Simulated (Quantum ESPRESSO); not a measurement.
## Ag (Silver): electron-phonon coupling

How strong is the electron-phonon coupling in Ag (Silver)?

Program: Quantum ESPRESSO 7.5. Level of theory: DFT PBEsol, scalar-relativistic, plane waves, PseudoDojo norm-conserving pseudopotentials. Results are calculated unless marked as measured.

**1. Set-up**

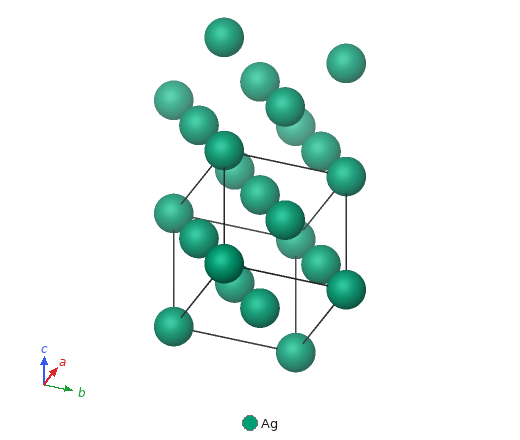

The cell as given, from a free direction (silver teal). 1×1×2 cells are drawn. This picture shows the conventional cell, with its axes. Some periodic images of atoms are drawn too.

**2. A first look**

Before anything dear is run, a loose run with smearing shows whether this is a metal and how far the cell is from rest.

File probe.in:

```
 &control
    calculation='scf',
    prefix='x',
    outdir='./tmp',
    pseudo_dir='./pseudo',
    tprnfor=.true.,
    tstress=.true.,
    verbosity='high',
 /
 &system
    ibrav=0,
    nat=1,
    ntyp=1,
    ecutwfc=82.0,
    occupations='smearing',
    smearing='gaussian',
    degauss=0.01,
 /
 &electrons
    conv_thr=1.0d-07,
    mixing_beta=0.7,
    electron_maxstep=100,
 /
ATOMIC_SPECIES
 Ag    107.8682  Ag.upf
CELL_PARAMETERS angstrom
     0.000000000    2.042750000    2.042750000
     2.042750000    0.000000000    2.042750000
     2.042750000    2.042750000    0.000000000
ATOMIC_POSITIONS crystal
 Ag     0.000000000   0.000000000   0.000000000
K_POINTS automatic
 8 8 8 0 0 0
```

The run is started by

```
$ OMP_NUM_THREADS=1 mpirun -n 4 pw.x -nk 4 -in probe.in > probe.out
```

Output:

```text
[banners, grids, parts of the stress and lines that vanish by symmetry left out]
Program PWSCF v.7.5
     Message from routine setup:
     using ibrav=0 with symmetry is DISCOURAGED, use correct ibrav instead
[...]
kinetic-energy cutoff     =      82.0000  Ry
     charge density cutoff     =     328.0000  Ry
     scf convergence threshold =      1.0E-07
[...]
Exchange-correlation= PBESOL
                           (   1   4  10   8   0   0   0)
[...]
48 Sym. Ops., with inversion, found
[...]
(     0          1          0      )
                  (     0          0          1      )
[...]
( -0.0000000  1.0000000  0.0000000 )
                  ( -0.0000000  0.0000000  1.0000000 )
[...]
(     1          0         -1      )
                  (     0          0         -1      )
[...]
(  1.0000000 -0.0000000 -0.0000000 )
                  (  0.0000000 -1.0000000 -0.0000000 )
[...]
(    -1          1          0      )
                  (     0          1         -1      )
[...]
( -1.0000000  0.0000000 -0.0000000 )
                  ( -0.0000000  1.0000000 -0.0000000 )
[...]
number of k points=    29  Gaussian smearing, width (Ry)=  0.0100
[...]
End of self-consistent calculation
[...]
the Fermi energy is    17.0708 ev
!    total energy              =    -309.79395366 Ry
[...]
convergence has been achieved in   6 iterations
[...]
atom    1 type  1   force =     0.00000000    0.00000000    0.00000000
[...]
Total force =     0.000000     Total SCF correction =     0.000000
[...]
total   stress  (Ry/bohr**3)                   (kbar)     P=      -21.85
[...]
XML data file, charge density, pseudopotentials, collected wavefunctions

   JOB DONE.
```

Run time: 2.1 s. Hardware: 4 MPI ranks of Arm Neoverse V1, shared host.

Read from the output:

```
volume per atom   : 17.05 Å³
pressure          : -2.185 GPa
gap on the k-mesh : 0 eV
```

No gap opens on this mesh, so smearing is kept; the start stands at -2.2 GPa.

**3. Relaxation**

The relaxation runs at a cutoff a fifth above that of the response, since stress converges more slowly with the basis than frequencies do. Forces and stress are brought to rest with tight thresholds.

File relax.in:

```
 &control
    calculation='vc-relax',
    prefix='x',
    outdir='./tmp',
    pseudo_dir='./pseudo',
    tprnfor=.true.,
    tstress=.true.,
    forc_conv_thr=2.0d-05,
    etot_conv_thr=1.0d-07,
    nstep=40,
 /
 &system
    ibrav=0,
    nat=1,
    ntyp=1,
    ecutwfc=98,
    occupations='smearing',
    smearing='mv',
    degauss=0.02,
 /
 &electrons
    conv_thr=1.0d-11,
    mixing_beta=0.7,
    electron_maxstep=100,
 /
 &ions
 /
 &cell
    press_conv_thr=0.2,
 /
ATOMIC_SPECIES
 Ag    107.8682  Ag.upf
CELL_PARAMETERS angstrom
     0.000000000    2.042750000    2.042750000
     2.042750000    0.000000000    2.042750000
     2.042750000    2.042750000    0.000000000
ATOMIC_POSITIONS crystal
 Ag     0.000000000   0.000000000   0.000000000
K_POINTS automatic
 16 16 16 0 0 0
```

The run is started by

```
$ OMP_NUM_THREADS=1 mpirun -n 4 pw.x -nk 4 -in relax.in > relax.out
```

Output:

```text
[banners, grids, parts of the stress and lines that vanish by symmetry left out]
[banner, memory and clock lines left out]
Program PWSCF v.7.5

[...]
kinetic-energy cutoff     =      98.0000  Ry
     charge density cutoff     =     392.0000  Ry
     scf convergence threshold =      1.0E-11
[...]
energy convergence thresh.=      1.0E-07
     force convergence thresh. =      2.0E-05
     press convergence thresh. =      2.0E-01
     Exchange-correlation= PBESOL
                           (   1   4  10   8   0   0   0)
[...]
48 Sym. Ops., with inversion, found
[...]
number of k points=   145  Marzari-Vanderbilt smearing, width (Ry)=  0.0200
[...]
End of self-consistent calculation
[...]
the Fermi energy is    17.1655 ev
!    total energy              =    -309.79612249 Ry
[...]
convergence has been achieved in   9 iterations
[...]
atom    1 type  1   force =     0.00000000    0.00000000    0.00000000
     Total force =     0.000000     Total SCF correction =     0.000000
[...]
total   stress  (Ry/bohr**3)                   (kbar)     P=      -25.36
[...]
number of bfgs steps    =   0
[...]
CELL_PARAMETERS (angstrom)
[...]
ATOMIC_POSITIONS (crystal)
Ag               0.0000000000        0.0000000000        0.0000000000
[...]
New effective cutoffs (rho, wfc):  392.83   98.84
[...]
End of self-consistent calculation
[...]
the Fermi energy is    17.4636 ev
!    total energy              =    -309.79630853 Ry
[...]
convergence has been achieved in   6 iterations
[...]
atom    1 type  1   force =     0.00000000    0.00000000    0.00000000
     Total force =     0.000000     Total SCF correction =     0.000000
[...]
total   stress  (Ry/bohr**3)                   (kbar)     P=      -11.37
[...]
number of bfgs steps    =   1
[...]
CELL_PARAMETERS (angstrom)
[...]
ATOMIC_POSITIONS (crystal)
Ag               0.0000000000        0.0000000000        0.0000000000
[...]
New effective cutoffs (rho, wfc):  395.56   99.53
[...]
End of self-consistent calculation
[...]
the Fermi energy is    17.7068 ev
!    total energy              =    -309.79635196 Ry
[...]
convergence has been achieved in   7 iterations
[...]
atom    1 type  1   force =     0.00000000    0.00000000    0.00000000
     Total force =     0.000000     Total SCF correction =     0.000000
[...]
total   stress  (Ry/bohr**3)                   (kbar)     P=        0.67
[...]
number of bfgs steps    =   2
[...]
CELL_PARAMETERS (angstrom)
[...]
ATOMIC_POSITIONS (crystal)
Ag               0.0000000000        0.0000000000        0.0000000000
[...]
New effective cutoffs (rho, wfc):  395.41   99.49
[...]
End of self-consistent calculation
[...]
the Fermi energy is    17.6933 ev
!    total energy              =    -309.79635210 Ry
[...]
convergence has been achieved in   5 iterations
[...]
atom    1 type  1   force =     0.00000000    0.00000000    0.00000000
     Total force =     0.000000     Total SCF correction =     0.000000
[...]
total   stress  (Ry/bohr**3)                   (kbar)     P=       -0.02
[...]
number of bfgs steps    =   3
[...]
small trust_radius: resetting bfgs history
[...]
CELL_PARAMETERS (angstrom)
[...]
ATOMIC_POSITIONS (crystal)
Ag               0.0000000000        0.0000000000        0.0000000000
[...]
New effective cutoffs (rho, wfc):  395.41   99.49
[...]
End of self-consistent calculation
[...]
the Fermi energy is    17.6936 ev
!    total energy              =    -309.79635210 Ry
[...]
convergence has been achieved in   2 iterations
[...]
atom    1 type  1   force =     0.00000000    0.00000000    0.00000000
     Total force =     0.000000     Total SCF correction =     0.000000
[...]
total   stress  (Ry/bohr**3)                   (kbar)     P=       -0.01
[...]
bfgs converged in   5 scf cycles and   4 bfgs steps
[...]
End of BFGS Geometry Optimization
     Final enthalpy           =    -309.7963520988 Ry
     File ./tmp/x.bfgs deleted, as requested
[...]
CELL_PARAMETERS (angstrom)
[...]
ATOMIC_POSITIONS (crystal)
Ag               0.0000000000        0.0000000000        0.0000000000
[...]
Final scf calculation at the relaxed structure.
[...]
kinetic-energy cutoff     =      98.0000  Ry
     charge density cutoff     =     392.0000  Ry
     scf convergence threshold =      1.0E-13
[...]
press convergence thresh. =      2.0E-01
     Exchange-correlation= PBESOL
                           (   1   4  10   8   0   0   0)
[...]
48 Sym. Ops., with inversion, found
[...]
number of k points=   145  Marzari-Vanderbilt smearing, width (Ry)=  0.0200
[...]
End of self-consistent calculation
[...]
the Fermi energy is    17.6936 ev
!    total energy              =    -309.79635022 Ry
[...]
convergence has been achieved in   9 iterations
[...]
atom    1 type  1   force =     0.00000000    0.00000000    0.00000000
     Total force =     0.000000     Total SCF correction =     0.000000
[...]
total   stress  (Ry/bohr**3)                   (kbar)     P=       -0.00
[...]
XML data file, charge density, pseudopotentials, collected wavefunctions
```

The job ended after 71 s (4 MPI ranks; 4.7 min of CPU time).

Step by step:

| step | energy less that of the first step (eV) | largest force (eV/Å) | pressure (GPa) | volume (Å³) |
| --- | --- | --- | --- | --- |
| 1 | 0.0000 | 0.0000 | -2.54 | 17.05 |
| 2 | -0.0025 | 0.0000 | -1.14 | 16.83 |
| 3 | -0.0031 | 0.0000 | 0.07 | 16.65 |
| 4 | -0.0031 | 0.0000 | 0.00 | 16.66 |
| 5 | -0.0031 | 0.0000 | 0.00 | 16.66 |
| 6 | -0.0031 | 0.0000 | 0.00 | 16.66 |

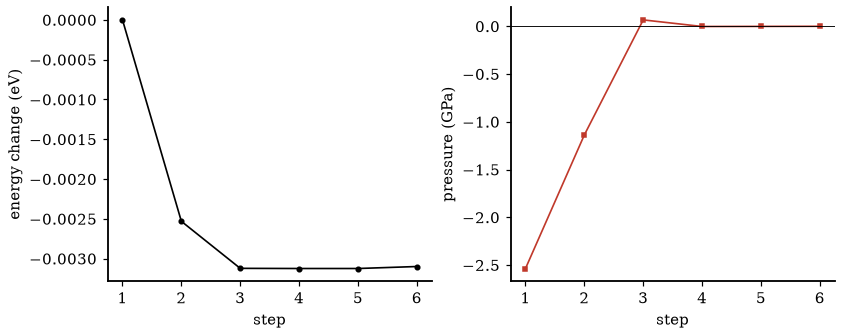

Energy and pressure along the relaxation.

| conventional cell, symmetrised | before | after | change |
| --- | --- | --- | --- |
| a (Å) | 4.085 | 4.055 | -0.8 % |
| b (Å) | 4.085 | 4.055 | -0.8 % |
| c (Å) | 4.085 | 4.055 | -0.8 % |
| volume (Å³/atom) | 17.05 | 16.66 | -2.3 % |

Final coordinates:

```
CELL_PARAMETERS angstrom
0.00000 2.02728 2.02728
2.02728 0.00000 2.02728
2.02728 2.02728 0.00000
ATOMIC_POSITIONS crystal
Ag 0.00000 0.00000 0.00000
```

The last row of the table of steps is pw.x's closing run on a basis chosen anew for the final cell, so its energy can jump.

This step gave:

* volume per atom: 16.66 Å³
* pressure: 0 GPa

The volume changes by -2.3 % from the cell with which this run began.

**4. Self-consistent run for the response**

Perturbation theory inherits every error of the wavefunctions, so the threshold is set near the limit of the arithmetic. Smearing stays on, as the first look found no gap above 0.3 eV.

File scf.in:

```
 &control
    calculation='scf',
    prefix='x',
    outdir='./tmp',
    pseudo_dir='./pseudo',
    tprnfor=.true.,
    tstress=.true.,
 /
 &system
    ibrav=0,
    nat=1,
    ntyp=1,
    ecutwfc=82.0,
    occupations='smearing',
    smearing='mv',
    degauss=0.02,
 /
 &electrons
    conv_thr=1.0d-12,
    mixing_beta=0.7,
    electron_maxstep=100,
 /
ATOMIC_SPECIES
 Ag    107.8682  Ag.upf
CELL_PARAMETERS angstrom
     0.000000000    2.027279393    2.027279393
     2.027279393    0.000000000    2.027279393
     2.027279393    2.027279393    0.000000000
ATOMIC_POSITIONS crystal
 Ag     0.000000000   0.000000000   0.000000000
K_POINTS automatic
 16 16 16 0 0 0
```

The run is started by

```
$ OMP_NUM_THREADS=1 mpirun -n 4 pw.x -nk 4 -in scf.in > scf.out
```

Output:

```text
[banners, grids, parts of the stress and lines that vanish by symmetry left out]
[banner, memory and clock lines left out]
Program PWSCF v.7.5

[...]
kinetic-energy cutoff     =      82.0000  Ry
     charge density cutoff     =     328.0000  Ry
     scf convergence threshold =      1.0E-12
[...]
Exchange-correlation= PBESOL
                           (   1   4  10   8   0   0   0)
[...]
48 Sym. Ops., with inversion, found
[...]
number of k points=   145  Marzari-Vanderbilt smearing, width (Ry)=  0.0200
[...]
End of self-consistent calculation
[...]
the Fermi energy is    17.6936 ev
!    total energy              =    -309.79628634 Ry
[...]
convergence has been achieved in   9 iterations
[...]
atom    1 type  1   force =     0.00000000    0.00000000    0.00000000
     Total force =     0.000000     Total SCF correction =     0.000000
[...]
total   stress  (Ry/bohr**3)                   (kbar)     P=       -1.86
[...]
XML data file, charge density, pseudopotentials, collected wavefunctions
```

Wall time 8.6 s (4 MPI ranks); 34 s of CPU time.

This step gave:

* pressure: -0.1860 GPa

The cell stands at -0.19 GPa, close enough for phonons.

**5. Levels on a dense mesh**

The coupling is a sum over pairs of states at the Fermi level and needs a much denser mesh than the density does.

scf_fit.in, as its differences from scf.in of step 4:

```diff
@@ -16,5 +16,6 @@
     degauss=0.02,
+    la2F=.true.,
  /
  &electrons
-    conv_thr=1.0d-12,
+    conv_thr=1.0d-10,
     mixing_beta=0.7,
@@ -31,2 +32,2 @@
 K_POINTS automatic
- 16 16 16 0 0 0
+ 32 32 32 0 0 0
```

The run is started by

```
$ OMP_NUM_THREADS=1 mpirun -n 4 pw.x -nk 4 -in scf_fit.in > scf_fit.out
```

Output:

```text
[banners, grids, parts of the stress and lines that vanish by symmetry left out]
[banner, memory and clock lines left out]
Program PWSCF v.7.5

[...]
kinetic-energy cutoff     =      82.0000  Ry
     charge density cutoff     =     328.0000  Ry
     scf convergence threshold =      1.0E-10
[...]
Exchange-correlation= PBESOL
                           (   1   4  10   8   0   0   0)
[...]
48 Sym. Ops., with inversion, found
[...]
number of k points=   897  Marzari-Vanderbilt smearing, width (Ry)=  0.0200
[...]
End of self-consistent calculation
[...]
the Fermi energy is    17.7976 ev
!    total energy              =    -309.79630325 Ry
[...]
convergence has been achieved in   9 iterations
[...]
atom    1 type  1   force =     0.00000000    0.00000000    0.00000000
     Total force =     0.000000     Total SCF correction =     0.000000
[...]
total   stress  (Ry/bohr**3)                   (kbar)     P=       -2.24
[...]
XML data file, charge density, pseudopotentials, collected wavefunctions
```

Wall time 48 s (4 MPI ranks).

This step gave:

| Quantity | Value |
| --- | --- |
| pressure | -0.2240 GPa |

**6. Ground state**

The run on the dense mesh left its levels for the electron-phonon sums; ph.x needs the ground state on the coarse mesh, so pw.x runs once more in the same folder.

scf.in is that of step 4.

The run is started by

```
$ OMP_NUM_THREADS=1 mpirun -n 4 pw.x -nk 4 -in scf.in > scf.out
```

Output:

```text
[banners, grids, parts of the stress and lines that vanish by symmetry left out]
[banner, memory and clock lines left out]
Program PWSCF v.7.5

[...]
kinetic-energy cutoff     =      82.0000  Ry
     charge density cutoff     =     328.0000  Ry
     scf convergence threshold =      1.0E-12
[...]
Exchange-correlation= PBESOL
                           (   1   4  10   8   0   0   0)
[...]
48 Sym. Ops., with inversion, found
[...]
number of k points=   145  Marzari-Vanderbilt smearing, width (Ry)=  0.0200
[...]
End of self-consistent calculation
[...]
the Fermi energy is    17.6936 ev
!    total energy              =    -309.79628634 Ry
[...]
convergence has been achieved in   9 iterations
[...]
atom    1 type  1   force =     0.00000000    0.00000000    0.00000000
     Total force =     0.000000     Total SCF correction =     0.000000
[...]
total   stress  (Ry/bohr**3)                   (kbar)     P=       -1.86
[...]
XML data file, charge density, pseudopotentials, collected wavefunctions
```

Elapsed: 8.7 s, on 4 MPI ranks.

Numbers from this step:

```
pressure : -0.1860 GPa
```

(Part 1 of 3 ends here.)

[Host names and launcher messages were left out of these logs when they were recorded.]

[Logs are printed without paths, hosts, clocks, repeated set-up lines and the standing remarks that a program may print on its own settings, such as how far it seeks lower states.]

[Hosts, paths, dates, database ids (printed as entryN), source tags and the programs' standing remarks are cut or masked in the printed files.]
